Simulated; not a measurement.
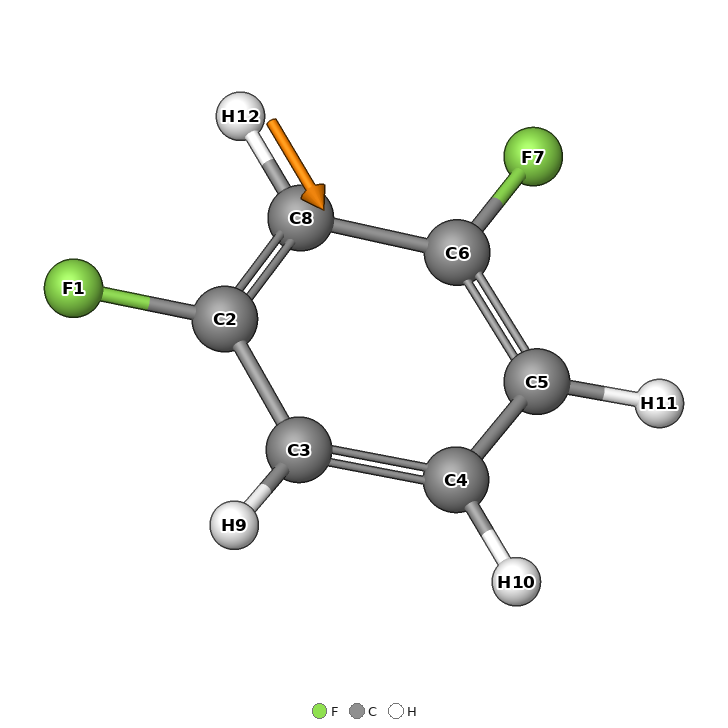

The arrows show one normal mode. Harmonic vibrations computed with RKS PBE0-D4/def2-TZVP at a stationary point of the same level.

**Describe the motion.**

Mostly C–H stretching.

**Estimate its harmonic wavenumber.**

3239 cm⁻¹; it is mode 30 of 30 counted from the lowest.

Cost: the PBE0-D4/def2-TZVP vibrational analysis behind this (12 atoms in its input) needed 1.7 min on one NVIDIA H100 GPU, with 2 threads of AMD EPYC 7R13. The host and GPU were shared with other jobs. The program was a development build.
